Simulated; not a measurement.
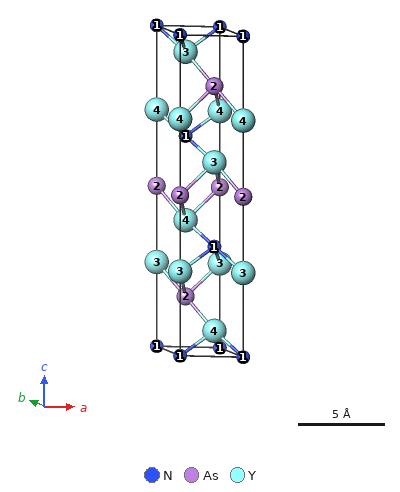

Fig. 1: The structure (ball-and-stick view of the cell 3 times as large as that of the calculation, set on its symmetry axes, seen slightly off an axis; atoms are numbered from 1 in the order of the input). An atom can appear more than once, as a periodic image. Near neighbours in the periodic cell (some may lie outside the picture): N has 6 Y at 2.54 Å; As has 6 Y at 2.82 Å; Y has 3 As at 2.82 Å and 3 N at 2.54 Å.

# Wannier-function calculation of Y2AsN

The run: Wannier-function calculation of Y2AsN (R-3m, 4 atoms in the cell). Method and program: maximally localised Wannier functions of PBE bands, plane waves, PAW, no spin polarisation.

The structure was built on a prototype by a generator; it need not be a known phase. The geometry comes from this level: r2SCAN. It belongs to a series of runs on one base structure; here: metal d and anion p. Figures and captions count atoms from 1; the log counts them from 0 in places.

What the program printed
```
basis.fft_grid_basis auto: the FFT boxes are laid along the combinations [[1, 0, -1], [0, 1, -1], [0, 0, 1]] of the cell's own vectors, 3.737, 3.737 and 6.699 Å long. The dense box has 25×25×45 points. Along the cell's own vectors, as sized, it would have 45×45×45, 3.24 times as many. Of the 12 symmetry operations that the crystal satisfies within crystal.symmetry.tolerance (time reversal apart; of a slab, those that keep its plane) the dense box along the cell's own vectors carries 12, and the one as laid loses 8 of those. basis.fft_grid_basis: typed keeps the cell's own vectors: state it where this run's energies or levels are differenced outside the engine with another run's, or held beside a run that keeps those vectors.
scf.n_extra_bands = 6 over 21 filled bands (N_el = 42.0): the run solves 27 bands
Engine: dft, aarch64-unknown-linux-gnu
Pseudopotentials: kind: paw
Pseudopotential: N, paw, valence charge 5, recommended cutoff 420 eV (normal), N.paw
Pseudopotential: As, paw, valence charge 15, recommended cutoff 420 eV (normal), As.paw
Pseudopotential: Y, paw, valence charge 11, recommended cutoff 420 eV (normal), Y.paw
Functional definition: PBE
  parameter kappa = 0.804
  parameter beta = 0.06672455060314922
  exchange = pbe_x(kappa = kappa, mu = beta*pi^2/3)
  correlation = pbe_c(beta = beta)
Crystal: 4 atoms, lattice volume = 76.693 Å³
Basis set: ecut = 420 eV, 1491 PW (Γ), FFT grids on a1−a3, a2−a3, a3
Bands: 27, of which v1, the nominal top of the filled ones, is band 21 counted from 1 (20 counted from 0)
Symmetry: 12 space group operations
Space group: R-3m (ITA 166), of the structure as read, at distance tolerance 4.2e-5 Å
k-points: 32 of 216
Non-local potential: N, projectors of the file, l = 0: 2, l = 1: 2, l = 2: 1
Non-local potential: As, projectors of the file, l = 0: 2, l = 1: 2, l = 2: 3, l = 3: 1
Non-local potential: Y, projectors of the file, l = 0: 3, l = 1: 2, l = 2: 2, l = 3: 1
PAW form: soft (Blöchl's): semilocal exchange-correlation on the pseudo side does not see the compensation charge
PAW one-centre angular grid: N, 110 points (default); XC on 64 Gauss nodes
PAW one-centre angular grid: As, 590 points (default); XC on 64 Gauss nodes
PAW one-centre angular grid: Y, 590 points (default); XC on 64 Gauss nodes
Initial density: superposition of atomic densities (neutral atoms: chi_scale 0, normalization atom), corrected by the library's trained network
Initial wavefunctions: pseudopotential atomic-orbital guess
Functional: x = pbe(κ = 0.804, μ = 0.2195149727645171), c = pbe(β = 0.06672455060314922)
SCF iter   1: F=—  HF=-12943.209180 eV  |F-HF|=—  |Δ(HF+E_count)|=         —  Δρ=3.47e-3  dr2=1.58e-2  ethr=1.77e-3  ⟨swp⟩=6.2  Hψ=3483  notcnv=0
preconditioner: auto → Resta (q_TF=auto, 2.468 Å⁻¹)  ε∞=3.1  [insulator: Δε(μ)=0.059 eV  Ē_g=15.391 eV  σ=0.020 eV  W_gap=0.56  n_scr=22 (ndim 8)  ℏωp=22.4 eV  f_vac=0.000  D(μ)=1.34/eV (n_scr^D=2)  ε∞_Penn≈3.1]
SCF iter   2: F=—  HF=-12943.205405 eV  |F-HF|=—  |Δ(HF+E_count)|=   3.78e-3  Δρ=1.09e-3  dr2=1.78e-3  ethr=3.75e-5  ⟨swp⟩=2.1  Hψ=1505  notcnv=0  defer=35
SCF iter   3: F=—  HF=-12943.205214 eV  |F-HF|=—  |Δ(HF+E_count)|=   1.91e-4  Δρ=4.03e-4  dr2=1.45e-4  ethr=4.23e-6  ⟨swp⟩=3.0  Hψ=1487  notcnv=0  defer=35
SCF iter   4: F=—  HF=-12943.205207 eV  |F-HF|=—  |Δ(HF+E_count)|=   6.88e-6  Δρ=1.24e-4  dr2=1.24e-5  ethr=3.46e-7  ⟨swp⟩=2.0  Hψ=1414  notcnv=0  defer=35
SCF iter   5: F=—  HF=-12943.205207 eV  |F-HF|=—  |Δ(HF+E_count)|=   4.98e-7  Δρ=4.18e-5  dr2=1.20e-6  ethr=2.96e-8  ⟨swp⟩=2.0  Hψ=1419  notcnv=0  defer=35
SCF iter   6: F=-12943.205207 eV  HF=-12943.205207 eV  |F-HF|=2.39e-8  |Δ(HF+E_count)|=   5.05e-7  Δρ=1.08e-5  dr2=8.16e-8  ethr=2.38e-10  ⟨swp⟩=4.8  Hψ=2606  notcnv=0
SCF 1 converged in 6 iterations: F = -12943.205207 eV  dr2 = 8.16e-8
  greatest PAW one-centre occupation: 0.999 electrons in one spin orbital (limit 2), on the As atom at site 1 (counted from 0), in its partial waves of l = 2
```

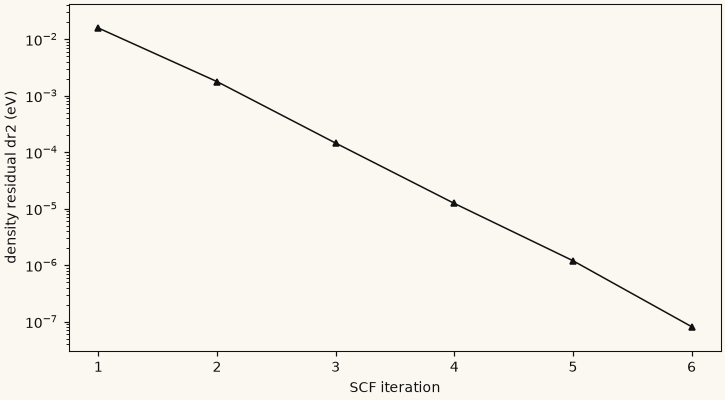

Fig. 2: Convergence of the self-consistent field: density residual dr2 against the SCF iteration. The residual falls at every step.

```
NSCF: frozen V_eff on 73 k-points
NSCF: frozen V_eff on 35 k-points
the Wannier pass solved 35 of the 216 points of its mesh, and has the states at the others by symmetry: states obtained by the crystal's operations at points that were solved too leave a residual of 4.39e-13 eV (read by the count's bands and the next), within 8.33e-6 eV
NSCF: frozen V_eff on 35 k-points
the Wannier pass solved 35 of the 216 points of its mesh, and has the states at the others by symmetry: states obtained by the crystal's operations at points that were solved too leave a residual of 4.16e-13 eV (read by the count's bands and the next), within 8.33e-6 eV
SCF converged after 6 iterations
Free energy (F): -12943.205207 eV
Harris-Foulkes:  -12943.205207 eV  (|F-HF|=2.39e-8)
Internal energy: -12943.203521 eV  (E = F + TS)
E sigma→0 (E₀):  -12943.204364 eV
Entropy (-TS):   -0.001687 eV (-0.422 meV/atom)
Fermi energy:    11.672838 eV
--- Per-component energies (eV) ---
  E_band       = -358.112959
  E_kinetic    = 845.614300
  E_local      = -2919.294790  (includes V_loc(G=0)·N_el)
  E_nonlocal   = -526.715771
  E_hartree    = 1346.587119
  E_xc         = -489.737873
  E_vxc        = -558.827404  (∫ρ·V_xc dr)
  E_paw        = -7612.085668  (= ΣΔE_a)
  E_vpaw       = 107.932792  (= ΣTr[D̂ρ^β])
  E_aug_tail   = 0.000103  (compensation charges beyond the density's cutoff)
  E_ewald      = -3587.570941
  E_smearing   = -0.001687  (= −TS)
  E_closure    = 0.000000  (closes the sum)
  Σ components = -12943.205207   (vs F -12943.205207, Δ=0.00e0)
--- Band table (eV; the first three rows and the last of 32) ---
  k-point 0: bands = ["-30.3668", "-30.3058", "-22.5747", "-22.5747", "-22.5579", "-22.5579", "-22.5514", "-10.7752", "-10.2488", "-10.2488", "-10.2228", "-10.1869", "-10.1869", "-1.3105", "1.3508", "7.1344", "9.0057", "9.0057", "11.2755", "12.3483", "12.3483", "13.2621", "13.5237", "13.5237", "14.5664", "14.8164", "14.8164"]
  k-point 1: bands = ["-30.3558", "-30.3025", "-22.5746", "-22.5743", "-22.5581", "-22.5576", "-22.5510", "-10.7255", "-10.3669", "-10.2853", "-10.2772", "-10.2102", "-10.1991", "-1.1725", "1.4224", "7.5762", "8.9544", "9.1109", "10.3424", "10.8554", "11.6568", "13.1110", "14.0712", "14.4540", "14.5172", "15.2624", "15.3479"]
  k-point 2: bands = ["-30.3314", "-30.2978", "-22.5742", "-22.5737", "-22.5584", "-22.5567", "-22.5502", "-10.6579", "-10.5463", "-10.4228", "-10.3296", "-10.2515", "-10.2272", "-1.0060", "1.7673", "8.0856", "8.6443", "9.1787", "9.2522", "9.8997", "11.0458", "12.7064", "14.1211", "15.1479", "15.6359", "15.8103", "15.8788"]
  k-point 31: bands = ["-30.3619", "-30.3108", "-22.5747", "-22.5747", "-22.5579", "-22.5579", "-22.5514", "-10.6690", "-10.3444", "-10.2483", "-10.2483", "-10.1875", "-10.1875", "-1.1762", "1.1536", "8.5413", "8.7378", "9.1958", "9.1958", "11.4839", "11.4839", "13.8317", "14.1792", "14.1792", "14.2977", "15.1143", "15.1143"]
Wannier search: line search 1 of at most 3000: gauge-dependent spread (as the search counts it) 4.7544336 Å², largest recent change 1.3e0 Å² and fall left 3.4e-3 Å² against conv_tol 1.0e-8 Å², 0 stops escaped
WARN: [file] 240 periodic images of 240 elements of H(R) lie 4.88e-4 to 1.95e-3 Å beyond their element's nearest image, near the 9.77e-4 Å window within which an element is shared among its images; whether they share it moves the interpolated H(k) by 3.9e-2 eV (Frobenius norm, root mean square over the Brillouin zone); at the model's own mesh points H(k) does not change
```

File wannier.spreads.toml
```
omega_i_ang2 = 41.534193392158045
omega_d_ang2 = 0.07030882770296255
omega_od_ang2 = 4.5329277753865
omega_total_ang2 = 46.13742999524751
least_projectability = 0.3486183491847298
b_vectors_match_mmn = true
n_iter = 65
converged = true
rejected_fitted_steps = 1

[[wannier]]
r = [1.8684154861769928, 1.0787119172870032, 6.342309200462345]
spread = 1.3452021876702958

[[wannier]]
r = [1.8682913012825528, 1.0787050843041024, 6.342314406501301]
spread = 1.3866391812982357

[[wannier]]
r = [1.8683377870252065, 1.0786581346947495, 6.3423103190665655]
spread = 1.3869071665885357

[[wannier]]
r = [-0.017818200853625676, 0.010501521332932742, 4.9641360440898845]
spread = 2.6384497592449847

[[wannier]]
r = [-0.01780368626677213, -0.010631208468129772, 14.06293997768376]
spread = 2.638763287133827

[[wannier]]
r = [0.018083272259718675, -0.010781095592868776, 14.063960989314205]
spread = 2.6406118639758915

[[wannier]]
r = [0.01816661386204275, 0.010820541449152314, 4.962539009718205]
spread = 2.6412341168663147

[[wannier]]
r = [-0.00009991785058730148, -0.02115924695580085, 4.962369683624392]
spread = 2.6413046654448245

[[wannier]]
r = [0.000009884625825172525, 0.02119876696682156, 14.064853004234948]
spread = 2.641604749685058

[[wannier]]
r = [0.00008958905473876007, 0.000009242210682114931, 9.513458620847238]
spread = 3.012682238280391

[[wannier]]
r = [0.00003431837498652236, 0.000016691553706436282, 9.513474914985393]
spread = 3.0197802688785913

[[wannier]]
r = [-0.0000563424204454354, -0.00001389407287035842, 9.513466833824596]
spread = 3.8947093379914577

[[wannier]]
r = [-0.04993429134083951, -0.09410469180579563, 4.863885469668005]
spread = 4.060682997532499

[[wannier]]
r = [-0.028660688453562837, 0.10153175229680464, 14.162892097235424]
spread = 4.061121449073369

[[wannier]]
r = [0.026601850671112138, -0.104837606506311, 14.163291141315645]
spread = 4.063658730809152

[[wannier]]
r = [0.04668690521577733, 0.0964533559411974, 4.86380082675353]
spread = 4.064077994777662

[[curvature_check]]
after_line_search = 15
omega_tilde_before_ang2 = 4.652777192307253
krylov_steps = 51
lowest_ritz_value_ang2 = -0.09708103533284804
residual_ang2 = 1.3273471256668086e-17
settled = true
first_negative_step = 4
curvature_along_ang2 = -0.09086132957025504
angle_rad = 0.9131689855125174
omega_tilde_after_ang2 = 4.609511081606268
outcome = "escaped"

[[curvature_check]]
after_line_search = 31
omega_tilde_before_ang2 = 4.603239682098532
krylov_steps = 49
lowest_ritz_value_ang2 = -7.89460643495778e-5
residual_ang2 = 5.180092675416404e-14
settled = true
first_negative_step = 19
curvature_along_ang2 = -7.843836320571679e-5
angle_rad = 0.06904179726271333
omega_tilde_after_ang2 = 4.603239302267476
outcome = "escaped"

[[curvature_check]]
after_line_search = 65
omega_tilde_before_ang2 = 4.603236603089463
krylov_steps = 49
lowest_ritz_value_ang2 = 8.700355562438631e-6
residual_ang2 = 6.604205701061012e-14
settled = true
outcome = "no-negative-curvature"
```

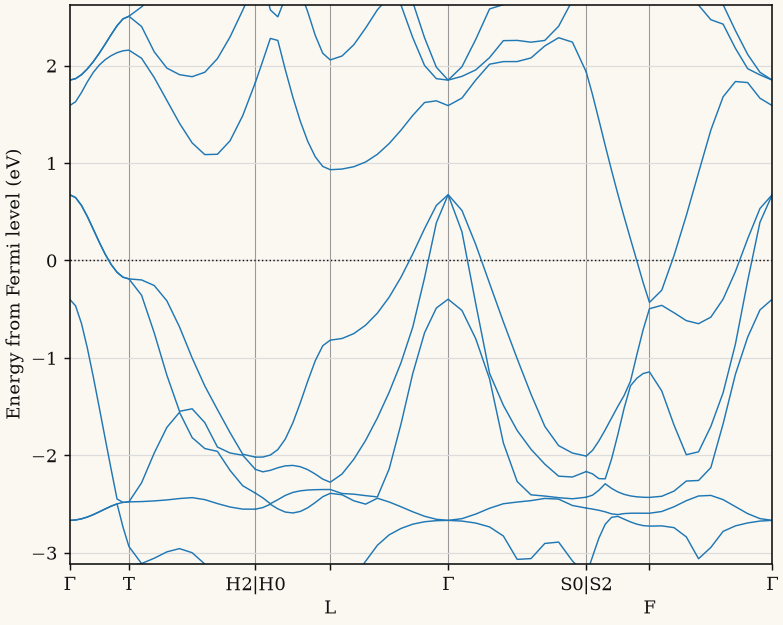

Fig. 3: Band structure along Γ–T–H2|H0–L–Γ–S0|S2–F–Γ, with energies from the Fermi level. Bands cross the Fermi level: a metal at this level of theory.

This output came from the following input.

The input
```yaml
crystal:
  lattice:
    - [1.8683493355, 1.0786919918, 6.3423112177]
    - [-1.8683493355, 1.0786919918, 6.3423112177]
    - [0.0, -2.1573839835, 6.3423112178]
  atoms:
    - { symbol: "N", position: [1.0, 0.0, 0.0] }
    - { symbol: As, position: [0.5, 0.5, 0.5] }
    - { symbol: "Y", position: [0.2625107608, 0.2625107608, 0.2625107608] }
    - { symbol: "Y", position: [0.7374892392, 0.7374892392, 0.7374892392] }
kpoints:
  mp_grid: { grid: [6, 6, 6] }
  band_path:
    path:
      - [[0.0, 0.0, 0.0], [0.5, 0.5, 0.5], [0.8140488258421, 0.1859511741579, 0.5]]
      - [[0.5, -0.1859511741579, 0.1859511741579], [0.5, -1.132396681502e-17, -1.430528681224e-16], [0.0, 0.0, 0.0], [0.3429755870789, -0.3429755870789, -1.068763047998e-18]]
      - [[0.6570244129211, 4.276492971527e-17, 0.3429755870789], [0.5, 5.977875966595e-17, 0.5], [0.0, 0.0, 0.0]]
    npoints: 10
hamiltonian:
  xc: pbe
scf:
  occupations: { method: fermi_dirac, width: 0.02 }
  n_extra_bands: 6
output:
  forces: false
  stress: false
  eigenvalues: true
  wannier:
    kmesh: [6, 6, 6]
    projections:
      - { species: "Y", l: d, shell: 4 }
      - { species: "N", l: p, shell: 2 }
      - { species: As, l: p, shell: 4 }
    minimise: true
    write_hr: true
    conv_tol: 1.0e-08
    max_iter: 3000
```

File wannier.win
```
! dft wannier90 interface
! projections by site (counted from 0) and shell: 2 4D, 3 4D, 0 2P, 1 4P
! states of the run's bands (counted from 1): combinations of 16-33
! their least projectability: 0.3486
num_bands = 16
num_wann  = 16
num_iter  = 2000
conv_tol = 1e-8
conv_window = 5
guiding_centres = true
write_hr = true

begin unit_cell_cart
Ang
        1.868349335478768        1.078691991893586        6.342311217713832
       -1.868349335478768        1.078691991893586        6.342311217713832
                      0.0       -2.157383983443189        6.342311217772336
end unit_cell_cart

begin atoms_frac
N                        1.0                      0.0                      0.0
As                       0.5                      0.5                      0.5
Y               0.2625107608             0.2625107608             0.2625107608
Y               0.7374892392             0.7374892392             0.7374892392
end atoms_frac

mp_grid = 6 6 6
```

Command:
```bash
dft run input.yaml --threads 4 --pin off --max-ram 3686MiB --backend cpu --events-out ev --progress --plain --runs-dir out
```

Summary

```tsv
quantity	value
outcome	converged
space group (tolerance 0.01 Å)	R-3m (166)
electrons treated	42
free energy	−12943.2052 eV
total spread of the Wannier functions	46.137 Å²
Fermi energy	11.673 eV
band gap	none (metallic)
hardware	4 threads of Arm Neoverse V2, 24 GiB of memory available, shared host
wall time	6.3 s (CPU time 23 s)
peak memory	0.55 GiB
```
